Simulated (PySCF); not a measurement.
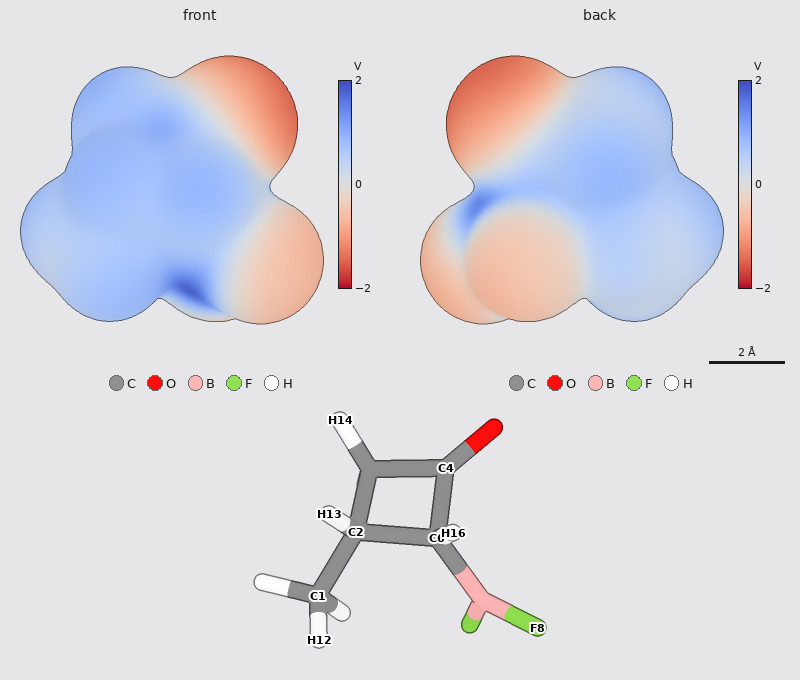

The picture shows: C5H7BF2O. The molecular electrostatic potential painted on the density surface at 0.001 e/bohr³, seen from the front and from behind; red is negative and blue positive. The bare structure is drawn below in the same view.

Geometry: GFN2-xTB.

The calculation used PySCF, PBE0/pcSseg-1, SCF density, gas phase, non-relativistic.

```
atom    x (Å)    y (Å)    z (Å)
   C  -1.3505  -1.1284  -0.2710
   C  -0.6926  -0.0219   0.5309
   C  -0.6759   1.3812  -0.1098
   C   0.7909   1.4736   0.2083
   O   1.5962   2.3532   0.2189
   C   0.8633  -0.0050   0.6204
   B   1.7321  -0.8381  -0.3960
   F   2.8924  -1.3587  -0.0583
   F   1.4094  -1.0241  -1.6598
   H  -2.4268  -0.9718  -0.3000
   H  -0.9779  -1.1486  -1.2908
   H  -1.1551  -2.0953   0.1872
   H  -1.1232   0.0060   1.5335
   H  -1.3049   2.1515   0.3322
   H  -0.8508   1.3606  -1.1849
   H   1.2656  -0.1251   1.6278
```

Question: Which sites attract a positive test charge, and which a negative one?

Answer: A positive charge is drawn to the negative regions and a negative charge to the positive ones. The most negative region (about −1.4 V) lies over O5, the most positive (about +1.6 V) over B7. O5 is a likely acceptor of a hydrogen bond.

Question: How polar is the molecule by this calculation?

Answer: Its dipole moment is 3.57 D.

The PBE0/pcSseg-1 NMR shielding run behind this (16 atoms in its input) took 40 s on one thread of Arm Neoverse V1, with a peak memory of 0.84 GiB. The host was shared with other jobs.
